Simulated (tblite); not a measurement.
**C$_{4}$H$_{10}$GeNO: geometry relaxation**

C$_{4}$H$_{10}$GeNO, multiplicity 2, SMILES C[CH]N[C](=O)[GeH2][CH3], computed with GFN2-xTB geometry optimisation, gas phase (tblite 0.8.0).

It belongs to a series of runs on one base structure; here: H removed from sp3 C.

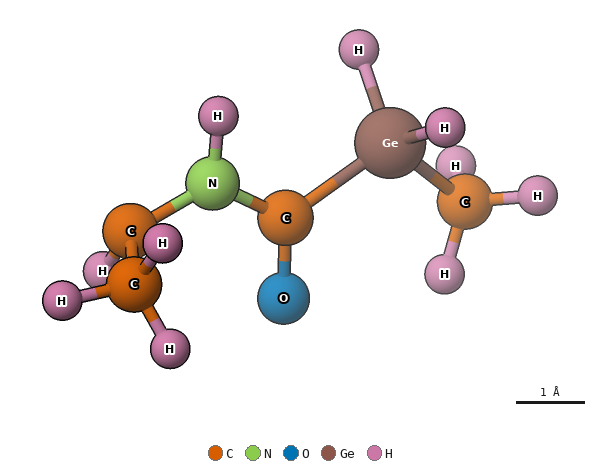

**Figure 1.** The input geometry (ball-and-stick view, seen at a tilt). Sticks mark near contacts.

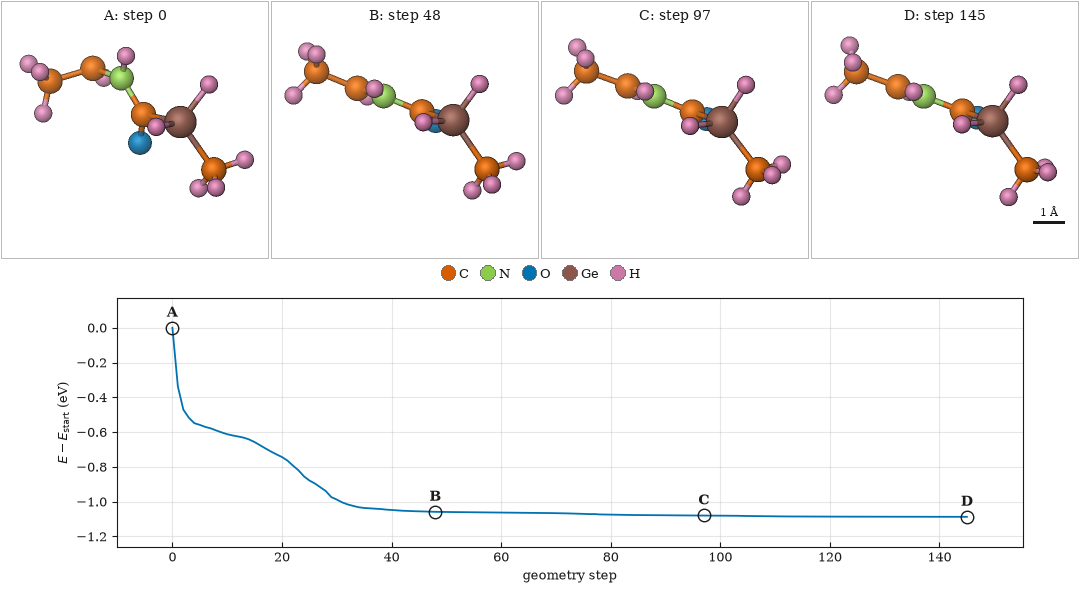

**Figure 2.** Frames of the relaxation (ball-and-stick view, seen at a tilt) above the curves, on which the letters mark them (steps are counted from 0).

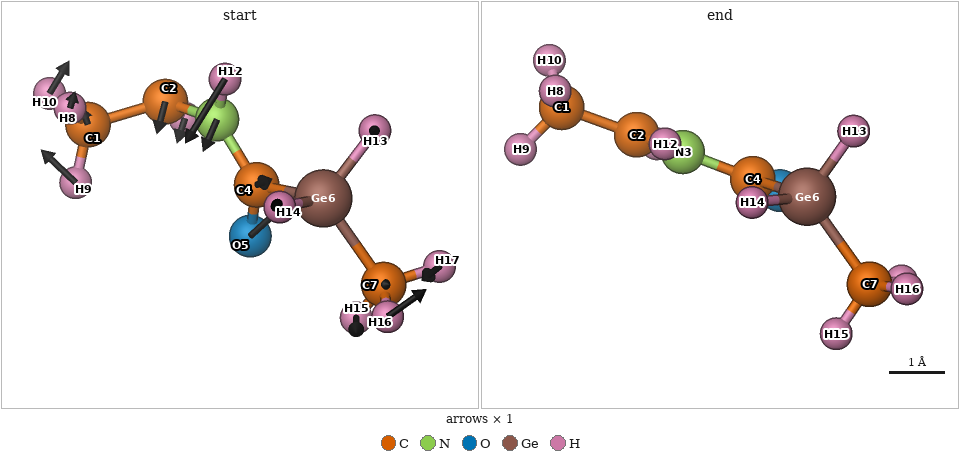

**Figure 3.** Before (left) and after (right) the relaxation, at one scale (ball-and-stick view, seen at a tilt). The black arrows give the displacements, at true length. The largest move after the best rigid fit is that of H12, 1.40 Å. By element the largest moves are H 1.40 Å, O 1.33 Å, N 0.65 Å, C 0.62 Å, Ge 0.09 Å. Among the contacts that change: C2–N3 1.440 → 1.351 Å, C4–Ge6 1.928 → 1.988 Å, C4–O5 1.279 → 1.224 Å, Ge6–H13 1.555 → 1.510 Å. Among the angles that change: C1–C2–H11 112.7° → 122.0°, C1–C2–N3 115.3° → 121.6°, C2–C1–H9 116.4° → 111.3°. After 145 geometry steps the energy has fallen by 1.087 eV. The largest force component goes from 3.9 to 0.008 eV/Å. (Atoms are counted from 1 in the order of the input.)

The input that produced these results follows, with the program's output.

## The input
```
{"job": {"kind": "relax", "xc": "GFN2-xTB", "basis": "xTB"}, "charge": 0, "multiplicity": 2}
C     -3.164400     0.665300     0.063200
C     -2.283300    -0.483400    -0.303900
N     -0.946900    -0.129500    -0.708300
C      0.158100     0.028600     0.136800
O      0.060400    -0.166000     1.396800
Ge     1.871700     0.516800    -0.599600
C      3.236000     0.269800     0.769700
H     -3.119100     1.471700    -0.704800
H     -2.994300     1.113600     1.041800
H     -4.249600     0.332600     0.044700
H     -2.297700    -1.298300     0.459400
H     -0.797100     0.043900    -1.742100
H      2.208400    -0.422000    -1.792900
H      1.846700     1.997900    -1.104600
H      2.726900     0.217200     1.760100
H      3.923500     1.154900     0.730600
H      3.813600    -0.651800     0.543400
```

The first line tells a small driver script what to run in tblite; the rest is the geometry in Å.

Run as:
```bash
OMP_NUM_THREADS=1 python <driver script> task.json out
```

## The program's output
```
step      E/eV     max force
  0    -611.33150    4.180
  1    -611.66932    3.540
  2    -611.80222    0.858
  3    -611.84855    0.509
  4    -611.88007    0.264
  5    -611.88985    0.248
  6    -611.90141    0.257
  7    -611.90991    0.271
  8    -611.92206    0.275
  9    -611.93320    0.242
 10    -611.94349    0.247
 11    -611.95087    0.216
 12    -611.95660    0.195
 13    -611.96320    0.215
 14    -611.97356    0.303
 15    -611.98875    0.367
 16    -612.00716    0.486
 17    -612.02547    0.432
 18    -612.04317    0.438
 19    -612.05950    0.729
 20    -612.07470    0.551
 21    -612.09530    0.457
 22    -612.12394    0.444
 23    -612.15063    0.472
 24    -612.18533    0.743
 25    -612.20966    0.448
 26    -612.22664    0.575
 27    -612.24891    0.489
 28    -612.27045    0.362
 29    -612.30514    0.568
 30    -612.31917    0.263
 31    -612.33556    0.380
 32    -612.34728    0.268
 33    -612.35574    0.311
 34    -612.36345    0.232
 35    -612.36751    0.168
 36    -612.36990    0.139
 37    -612.37165    0.133
 38    -612.37354    0.155
 39    -612.37693    0.121
 40    -612.37932    0.127
 41    -612.38178    0.091
 42    -612.38346    0.079
 43    -612.38483    0.097
 44    -612.38590    0.100
 45    -612.38692    0.093
 46    -612.38792    0.081
 47    -612.38891    0.068
 48    -612.38973    0.066
 49    -612.39029    0.051
 50    -612.39066    0.047
 51    -612.39097    0.047
 52    -612.39127    0.040
 53    -612.39157    0.045
 54    -612.39193    0.056
 55    -612.39235    0.058
 56    -612.39279    0.055
 57    -612.39319    0.052
 58    -612.39353    0.047
 59    -612.39385    0.049
 60    -612.39416    0.049
 61    -612.39440    0.029
 62    -612.39456    0.027
 63    -612.39471    0.035
 64    -612.39492    0.054
 65    -612.39526    0.064
 66    -612.39572    0.069
 67    -612.39619    0.069
 68    -612.39658    0.045
 69    -612.39691    0.050
 70    -612.39731    0.055
 71    -612.39789    0.074
 72    -612.39866    0.078
 73    -612.39950    0.072
 74    -612.40038    0.079
 75    -612.40148    0.103
 76    -612.40270    0.151
 77    -612.40258    0.170
 78    -612.40468    0.098
 79    -612.40530    0.043
 80    -612.40588    0.055
 81    -612.40634    0.083
 82    -612.40698    0.084
 83    -612.40761    0.045
 84    -612.40805    0.040
 85    -612.40836    0.040
 86    -612.40867    0.052
 87    -612.40891    0.065
 88    -612.40919    0.052
 89    -612.40944    0.031
 90    -612.40971    0.027
 91    -612.40981    0.029
 92    -612.41006    0.044
 93    -612.41023    0.044
 94    -612.41040    0.038
 95    -612.41053    0.028
 96    -612.41065    0.027
 97    -612.41080    0.036
 98    -612.41103    0.040
 99    -612.41130    0.042
100    -612.41160    0.038
101    -612.41186    0.045
102    -612.41214    0.062
103    -612.41250    0.052
104    -612.41329    0.053
105    -612.41372    0.055
106    -612.41416    0.052
107    -612.41458    0.044
108    -612.41511    0.056
109    -612.41558    0.045
110    -612.41587    0.046
111    -612.41612    0.036
112    -612.41628    0.030
113    -612.41645    0.027
114    -612.41657    0.029
115    -612.41668    0.033
116    -612.41679    0.030
117    -612.41694    0.027
118    -612.41710    0.032
119    -612.41722    0.026
120    -612.41731    0.018
121    -612.41738    0.014
122    -612.41743    0.014
123    -612.41747    0.018
124    -612.41751    0.016
125    -612.41754    0.013
126    -612.41759    0.015
127    -612.41762    0.013
128    -612.41768    0.015
129    -612.41773    0.014
130    -612.41776    0.012
131    -612.41780    0.014
132    -612.41784    0.016
133    -612.41789    0.018
134    -612.41795    0.018
135    -612.41800    0.016
136    -612.41805    0.017
137    -612.41811    0.017
138    -612.41818    0.018
139    -612.41827    0.030
140    -612.41836    0.028
141    -612.41841    0.016
142    -612.41844    0.016
143    -612.41845    0.014
144    -612.41846    0.012
145    -612.41848    0.009
```

## Trajectory as extended XYZ (Å, eV, eV/Å), 6 of the 146 frames kept, from step=0 to step=145
```
17
Properties=species:S:1:pos:R:3:forces:R:3 step=0 energy=-611.33150
C    -3.1644    0.6653    0.0632   -1.7590   0.0210  -1.5050
C    -2.2833   -0.4834   -0.3039    1.4570   0.4610   1.4910
N    -0.9469   -0.1295   -0.7083    0.3910  -0.0610  -0.3100
C     0.1581    0.0286    0.1368   -2.6800  -1.2300   2.9620
O     0.0604   -0.1660    1.3968    0.2500   0.6240  -3.9030
Ge    1.8717    0.5168   -0.5996    0.7470   0.3310  -0.8850
C     3.2360    0.2698    0.7697    0.4630   0.3750   0.2670
H    -3.1191    1.4717   -0.7048    0.2310  -0.4200   0.5150
H    -2.9943    1.1136    1.0418    0.3240  -0.2240   0.0260
H    -4.2496    0.3326    0.0447    1.1030   0.1790   0.1910
H    -2.2977   -1.2983    0.4594    0.0670   0.4940  -0.7940
H    -0.7971    0.0439   -1.7421   -0.1340  -0.0320   1.6290
H     2.2084   -0.4220   -1.7929   -0.2550   0.4590   0.1850
H     1.8467    1.9979   -1.1046   -0.0710  -0.6620   0.0560
H     2.7269    0.2172    1.7601    0.6380  -0.0550  -0.6970
H     3.9235    1.1549    0.7306   -0.4350  -0.8950   0.3080
H     3.8136   -0.6518    0.5434   -0.3370   0.6330   0.4630
17
Properties=species:S:1:pos:R:3:forces:R:3 step=29 energy=-612.30514
C    -3.3125    0.6239   -0.1959   -0.1190   0.0410   0.1410
C    -2.1458   -0.2252    0.1299   -0.0740   0.1360  -0.1090
N    -0.9256    0.1773   -0.2827    0.3810  -0.0610   0.1590
C     0.2705   -0.2550    0.2349    0.0260  -0.4290   0.0770
O     0.3289   -1.0524    1.1737   -0.1090   0.3650  -0.4210
Ge    1.9123    0.3970   -0.6781   -0.3940  -0.0410  -0.0350
C     3.2891    0.2747    0.6840    0.1630   0.0320   0.0250
H    -3.1602    1.1619   -1.1359   -0.0180  -0.1310   0.0840
H    -3.4356    1.3794    0.5941   -0.1530  -0.0460  -0.0940
H    -4.2358    0.0454   -0.2563    0.1330   0.0500   0.0230
H    -2.1481   -1.0108    0.8644   -0.1380   0.0570  -0.0170
H    -0.8734    0.9143   -0.9786   -0.0180  -0.0590  -0.0010
H     2.1750   -0.3469   -1.9709    0.0530   0.0620   0.0970
H     1.6444    1.8245   -1.0893    0.0080   0.1190  -0.1290
H     2.7633    0.3203    1.6320    0.0950  -0.1660   0.1440
H     4.0017    1.0839    0.6571    0.1810   0.2530  -0.0760
H     3.8449   -0.6507    0.6076   -0.0150  -0.1820   0.1310
17
Properties=species:S:1:pos:R:3:forces:R:3 step=58 energy=-612.39353
C    -3.3740    0.6297   -0.2149   -0.0180   0.0190  -0.0160
C    -2.1696   -0.1072    0.2186   -0.0090   0.0040   0.0020
N    -0.9364    0.2328   -0.2193    0.0040  -0.0030   0.0380
C     0.2341   -0.3634    0.1717    0.0150   0.0060  -0.0030
O     0.2535   -1.2863    0.9754    0.0010  -0.0020   0.0000
Ge    1.8981    0.3911   -0.6119    0.0280   0.0040   0.0370
C     3.3722    0.2921    0.6874    0.0140   0.0020   0.0020
H    -3.2192    1.1086   -1.1808    0.0360  -0.0060  -0.0230
H    -3.6437    1.4149    0.5001   -0.0120  -0.0130   0.0310
H    -4.2258   -0.0443   -0.2906    0.0030   0.0000   0.0140
H    -2.2077   -0.8830    0.9614   -0.0160  -0.0090  -0.0210
H    -0.8622    0.9888   -0.8904   -0.0030   0.0050  -0.0260
H     2.2870   -0.3205   -1.8836   -0.0010  -0.0150  -0.0270
H     1.6212    1.8170   -1.0674   -0.0180  -0.0010   0.0150
H     2.9816    0.3766    1.6984   -0.0030   0.0170  -0.0140
H     4.1038    1.0804    0.5302   -0.0030   0.0010  -0.0160
H     3.8801   -0.6657    0.6060   -0.0180  -0.0100   0.0060
17
Properties=species:S:1:pos:R:3:forces:R:3 step=87 energy=-612.40891
C    -3.3569    0.6428   -0.2499   -0.0200   0.0140   0.0040
C    -2.1941   -0.1468    0.2038    0.0230   0.0020  -0.0080
N    -0.9375    0.2059   -0.1457    0.0020   0.0020  -0.0370
C     0.2194   -0.4255    0.2281    0.0210  -0.0050   0.0310
O     0.2243   -1.3918    0.9781    0.0090   0.0030  -0.0200
Ge    1.8621    0.3882   -0.5480   -0.0060   0.0330   0.0340
C     3.4167    0.3249    0.6514    0.0460   0.0170   0.0380
H    -3.1172    1.2056   -1.1524   -0.0040   0.0000   0.0260
H    -3.6767    1.3576    0.5173   -0.0110  -0.0110  -0.0170
H    -4.2049   -0.0084   -0.4560   -0.0020  -0.0030   0.0080
H    -2.2884   -0.9853    0.8683   -0.0060  -0.0050   0.0040
H    -0.8293    0.9968   -0.7724   -0.0240   0.0030   0.0050
H     2.2176   -0.2441   -1.8719    0.0070  -0.0200  -0.0080
H     1.5027    1.8217   -0.9201    0.0170   0.0060  -0.0120
H     3.1781    0.7533    1.6234   -0.0160  -0.0130  -0.0620
H     4.2563    0.8746    0.2290   -0.0280  -0.0420   0.0180
H     3.7206   -0.7080    0.8069   -0.0080   0.0180  -0.0020
17
Properties=species:S:1:pos:R:3:forces:R:3 step=116 energy=-612.41679
C    -3.3810    0.6146   -0.2171   -0.0040   0.0030   0.0020
C    -2.1794   -0.1401    0.1935   -0.0020   0.0000  -0.0050
N    -0.9381    0.2557   -0.1670   -0.0050  -0.0130  -0.0040
C     0.2318   -0.3660    0.1853   -0.0060   0.0000   0.0150
O     0.2486   -1.3477    0.9162    0.0090  -0.0010  -0.0130
Ge    1.8903    0.4199   -0.5790    0.0010   0.0000  -0.0120
C     3.3995    0.3073    0.6720    0.0140   0.0130  -0.0010
H    -3.1695    1.2559   -1.0721    0.0100   0.0000   0.0090
H    -3.7503    1.2483    0.5964   -0.0040   0.0050   0.0040
H    -4.1890   -0.0677   -0.4793    0.0030  -0.0030  -0.0040
H    -2.2378   -1.0053    0.8282    0.0050   0.0080   0.0020
H    -0.8596    1.0681   -0.7691    0.0100   0.0020  -0.0080
H     2.2570   -0.2736   -1.8691   -0.0030  -0.0070  -0.0030
H     1.6068    1.8550   -1.0013   -0.0140  -0.0040   0.0040
H     3.1949    0.8864    1.5696    0.0130  -0.0190  -0.0060
H     4.3156    0.6801    0.2191   -0.0120  -0.0090   0.0180
H     3.5531   -0.7293    0.9637   -0.0150   0.0260   0.0020
17
Properties=species:S:1:pos:R:3:forces:R:3 step=145 energy=-612.41848
C    -3.3747    0.6176   -0.2005   -0.0070   0.0020   0.0000
C    -2.1716   -0.1393    0.2006   -0.0030   0.0010  -0.0010
N    -0.9329    0.2460   -0.1784    0.0010   0.0000  -0.0010
C     0.2395   -0.3786    0.1598    0.0020  -0.0010   0.0010
O     0.2644   -1.3679    0.8803   -0.0030   0.0010  -0.0040
Ge    1.8936    0.4224   -0.5982    0.0030  -0.0020   0.0040
C     3.3828    0.3163    0.6778   -0.0060  -0.0040  -0.0060
H    -3.1463    1.3207   -1.0000    0.0050   0.0040   0.0020
H    -3.7881    1.1826    0.6415    0.0030  -0.0020   0.0020
H    -4.1589   -0.0598   -0.5409    0.0050  -0.0020  -0.0020
H    -2.2283   -1.0013    0.8397    0.0060  -0.0020   0.0000
H    -0.8560    1.0580   -0.7815    0.0010   0.0020   0.0000
H     2.2795   -0.2685   -1.8839   -0.0040  -0.0060   0.0020
H     1.5954    1.8547   -1.0186   -0.0050  -0.0010  -0.0060
H     3.2144    0.9810    1.5211    0.0000   0.0030   0.0080
H     4.3300    0.5778    0.2132    0.0010   0.0040   0.0020
H     3.4502   -0.7001    1.0581    0.0020   0.0010  -0.0020
```

## Key numbers

```csv
quantity,value
outcome,converged
total energy,−612.4185 eV
hardware,"1 CPU thread, shared host"
wall time,1 s
peak memory,0.18 GiB
```

Hardware: one thread of Arm Neoverse V1. The machine was shared with other jobs.
